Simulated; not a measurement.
SiH₄O₂ and related structures: several calculations on one system

**1. Relaxation**

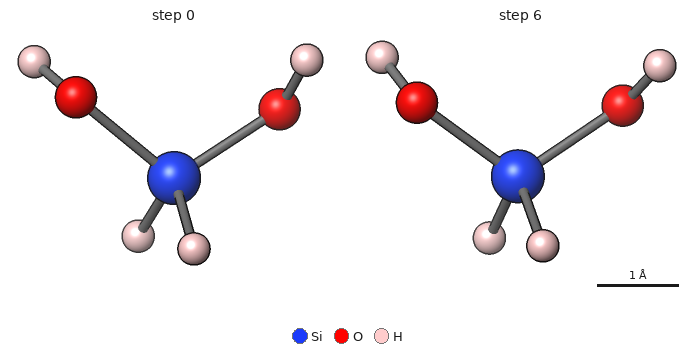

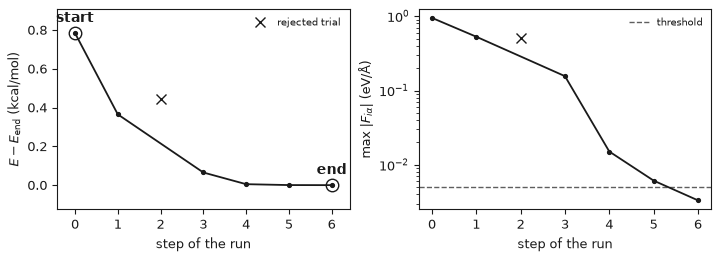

First and last geometry of a relaxation of SiH4O2, with the history of the run. Style: ball-and-stick. Shown face on.

The calculation used RKS PBE0-D4/def2-TZVP. (force threshold 0.005 eV/Å; at most 200 steps)

Read the history and describe the run.

Answer. It converged. The largest moves after the best rigid fit, 0.10 Å, are those of O and H atoms. Largest moves by element: H 0.10 Å, O 0.10 Å, Si 0.05 Å. Among the contacts that change: O–Si 1.673 → 1.642 Å, O–Si 1.630 → 1.642 Å. Bond angles that change, for instance: H–Si–O 106.4° → 103.9°, O–Si–O 111.1° → 113.5°. Over 5 accepted moves (6 points after the start) the energy falls by 0.78 kcal/mol. Largest force component: 0.95 eV/Å at the start, 0.0033 eV/Å at the end. The line search rejected the trial step at point 2 of the run, counted from 0.

| step | E − E(0), kcal/mol | largest force component, eV/Å | note |
| --- | --- | --- | --- |
| 0 | 0.00 | 0.9491 |  |
| 1 | -0.42 | 0.5293 |  |
| 2 | -0.34 | 0.5015 | rejected |
| 3 | -0.72 | 0.1560 |  |
| 4 | -0.78 | 0.0151 |  |
| 5 | -0.78 | 0.0061 |  |
| 6 | -0.78 | 0.0033 |  |

**2. Relaxation**

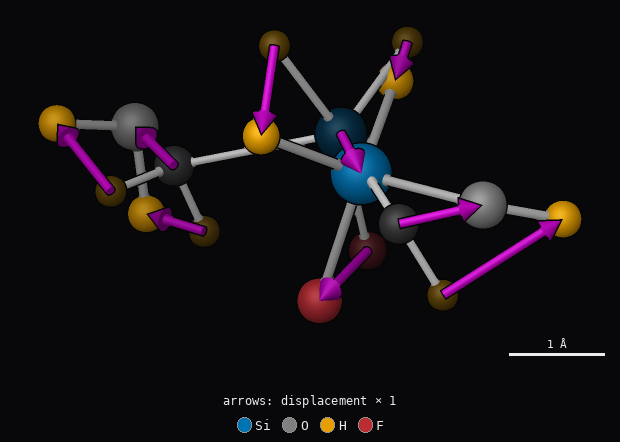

A relaxation of SiH5O2F (started from a transition state, displaced along its imaginary mode). The starting structure is drawn faded, the final one solid; purple arrows show the displacements, at their true length. The two geometries are superimposed by the best rigid fit.

Style: ball-and-stick. Shown from a free direction.

The calculation used an electronic-structure code, RKS PBE0-D4/def2-TZVP. (force threshold 0.005 eV/Å; at most 200 steps)

What happened in the run?

Answer. The energy falls by 1.235 eV in 20 accepted moves (22 points after the start). Largest force component: 4.7 eV/Å at the start, 0.0039 eV/Å at the end. The line search rejected the trial steps at points 13, 17 of the run, counted from 0. The atom that moves furthest after the best rigid fit is an H atom (1.51 Å). By element the largest moves are H 1.51 Å, F 1.02 Å, O 0.92 Å, Si 0.58 Å. Some distances before and after: O–Si 1.942 → 2.941 Å, H–Si 2.126 → 2.970 Å, F–Si 1.709 → 1.608 Å, H–O 0.882 → 0.962 Å. Bonds break, among them: O–Si (1.94 → 2.94 Å). Among the angles between lasting bonds that change: H–Si–F 161.6° → 109.2°, O–Si–F 89.3° → 108.6°, H–Si–O 128.9° → 110.7°.

**3. Reaction**

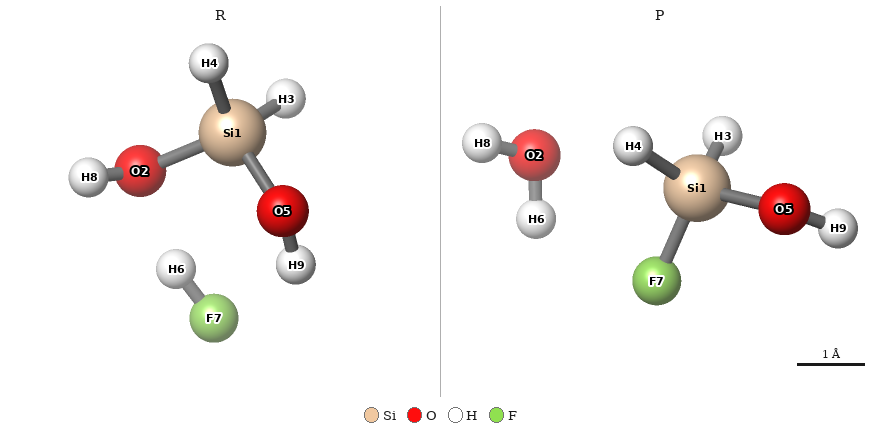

Reactant (R) and product (P) of one elementary step of SiH$_{5}$O$_{2}$F. Style: ball-and-stick. Shown at a tilt.

Stationary points at PBE0-D4/def2-TZVP, single-point energies with CCSD(T)/CBS, B2PLYP, BHLYP-D4, CAM-B3LYP-D4 (def2-TZVPP where no basis is named). The energies are electronic, without zero-point or thermal terms, and both ends are the minima reached downhill from the saddle, with any fragments still in contact. CCSD(T)/CBS stands for a frozen-core estimate: MP2 correlation extrapolated from def2-TZVPP and def2-QZVPP, CCSD(T) minus MP2 from the smaller set.

### What is the transition state like, and how high is the barrier?

Counted by bonded pieces, R holds HF + SiH₄O₂ and P holds H₂O + SiH₃OF. From R over the saddle to P, bonds form: Si1–F7 (3.19 → 1.99 → 1.61 Å), O2–H6 (1.69 → 1.09 → 0.96 Å). Bonds break: Si1–O2 (1.67 → 1.83 → 2.94 Å), H6–F7 (0.94 → 1.29 → 2.33 Å). The saddle has one imaginary mode, 525i cm⁻¹. With CCSD(T)/CBS the barrier is 100.8 kJ/mol from R and 122.9 kJ/mol from P, and P lies 22.1 kJ/mol below R.

| level | barrier from R (kJ/mol) | barrier from P (kJ/mol) | P less R (kJ/mol) |
| --- | --- | --- | --- |
| CCSD(T)/CBS | 100.8 | 122.9 | −22.1 |
| B2PLYP | 100.1 | 121.2 | −21.1 |
| BHLYP-D4 | 110.2 | 132.7 | −22.5 |
| CAM-B3LYP-D4 | 96.0 | 115.0 | −19.0 |

Against CCSD(T)/CBS, B2PLYP comes closest on the barrier from R (−0.7 kJ/mol) and BHLYP-D4 misses most (+9.4 kJ/mol).

The saddle point in the same view, with dashed sticks for the bonds that form or break:

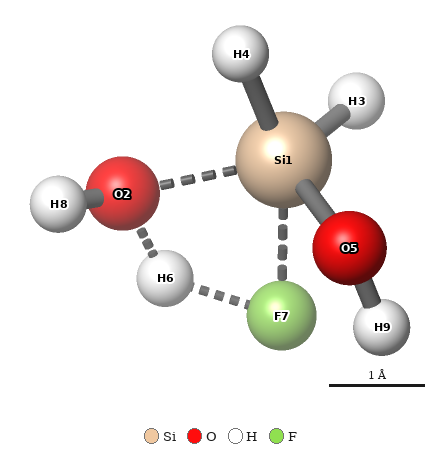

**4. Path**

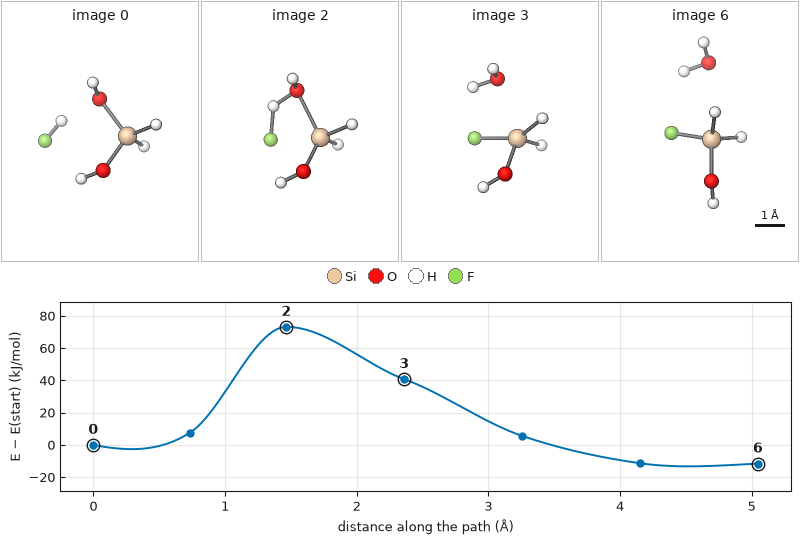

A search for the minimum-energy path of SiH5O2F by the nudged elastic band. Images are numbered from 0 (start) to 6 (end). A ball-and-stick model, seen at a tilt.

All numbers below come from RKS PBE0-D4/def2-SVP.

Input file:
```yaml
crystal:
  periodic: [false, false, false]
  atoms:
    - {symbol: Si, position_ang: [-0.702515, -0.635277, 0.096814]}
    - {symbol: O, position_ang: [0.454946, -0.010498, 1.130472]}
    - {symbol: H, position_ang: [-0.084467, -1.885256, -0.391795]}
    - {symbol: H, position_ang: [-1.964423, -0.850727, 0.835926]}
    - {symbol: O, position_ang: [-1.045344, 0.414913, -1.101695]}
    - {symbol: H, position_ang: [1.563757, 0.650612, 0.038201]}
    - {symbol: F, position_ang: [1.914841, 0.951161, -0.786062]}
    - {symbol: H, position_ang: [0.153819, 0.626484, 1.782645]}
    - {symbol: H, position_ang: [-0.290713, 0.738589, -1.604608]}
basis:
  gaussian: {orbitals: def2-SVP}
hamiltonian: {xc: pbe0, dispersion: d4}
neb:
  images: 5
  climbing: true
  max_iterations: 40
  initial_path: idpp
  final_atoms:
    - {symbol: Si, position_ang: [-0.473503, -0.076655, -0.598446]}
    - {symbol: O, position_ang: [1.075031, -0.254879, 1.895583]}
    - {symbol: H, position_ang: [0.141131, -1.418084, -0.546616]}
    - {symbol: H, position_ang: [-1.398915, 0.258247, 0.495694]}
    - {symbol: O, position_ang: [-1.357152, 0.101143, -1.963966]}
    - {symbol: H, position_ang: [1.595401, 0.432944, 1.470563]}
    - {symbol: F, position_ang: [0.726838, 0.992929, -0.620799]}
    - {symbol: H, position_ang: [0.676193, 0.165078, 2.661179]}
    - {symbol: H, position_ang: [-0.985123, -0.200725, -2.793294]}
```

Launched with:
```bash
dft run in.yaml --threads 4 --pin off --events-out ev --progress --plain --max-ram 9574MiB
```

> Describe the mechanism and the energy profile.

Breaking: F–H (0.94 → 2.33 Å), O–Si (1.67 → 2.94 Å). Forming: H–O (1.69 → 0.96 Å), F–Si (3.19 → 1.61 Å). Forward barrier 73.2 kJ/mol, backward barrier 84.8 kJ/mol, with image 2 at the top; the reaction energy is −11.6 kJ/mol. The band converged in 16 iterations. The largest component of the band force went from 4.2 to 0.042 eV/Å. The climbing image converged on the top of the path. The largest force component is 0.54 eV/Å at the start and 0.69 eV/Å at the end; unless such forces sit on atoms held in place, that end is no minimum, and the barrier measured from it can be far off.

The run took 68 s on 4 threads of Arm Neoverse V2, with other jobs on the host.
